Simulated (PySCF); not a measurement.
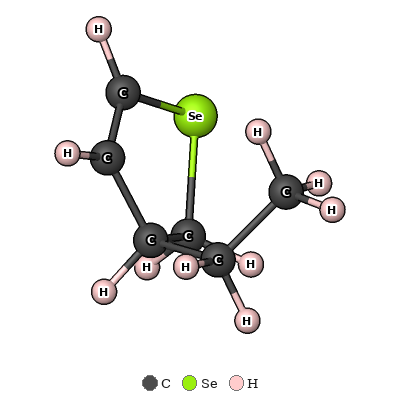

Structure of C₆H₁₀Se, SMILES CC[C@H]1C=C[Se]C1.

Vertical TDDFT excitations, PBE0/def2-SVPD with PySCF, at a GFN2-xTB geometry (no frequency check), gas phase.

### Where does it absorb, and how strongly?

The lowest singlet lies at 4.07 eV (304 nm, f = 0.002); the brightest of the first 6 is S2 at 4.95 eV (251 nm), f = 0.097, mainly HOMO → LUMO+1 (88 %). No singlet lies below 3.1 eV (beyond 400 nm), so at this level no vertical transition falls in the visible.


```tsv
state	E (eV)	λ (nm)	f	main character
S1	4.07	304	0.002	HOMO → LUMO (89 %)
S2	4.95	251	0.097	HOMO → LUMO+1 (88 %)
S3	5.28	235	0.016	HOMO → LUMO+2 (94 %)
S4	5.56	223	0.021	HOMO → LUMO+3 (93 %)
S5	5.93	209	0.007	HOMO → LUMO+4 (95 %)
S6	6.02	206	0.003	HOMO → LUMO+5 (94 %)
```

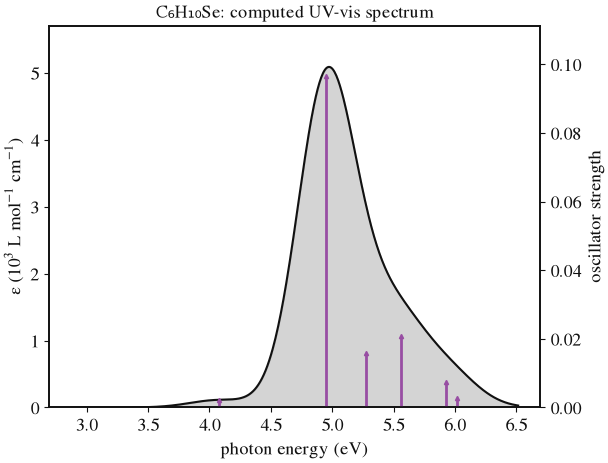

Only the first 6 singlet excitations are included; each is broadened by a Gaussian of 1/e half-width 0.33 eV. Sticks give oscillator strengths (right axis).

Known limits of this run: states above the negative HOMO energy depend on the basis; the tight-binding geometry is rougher than a DFT one and adds to the error; spin-orbit coupling is left out, and with Se it can shift these levels and split any degenerate set; one conformer of a flexible molecule; core orbitals are frozen in the response.

Run time: the TDDFT PBE0/def2-SVPD run behind this (17 atoms in its input) took 45 s on one thread of Intel Xeon Platinum 8488C, with a peak memory of 1 GiB. The host was shared, so the time is rough.
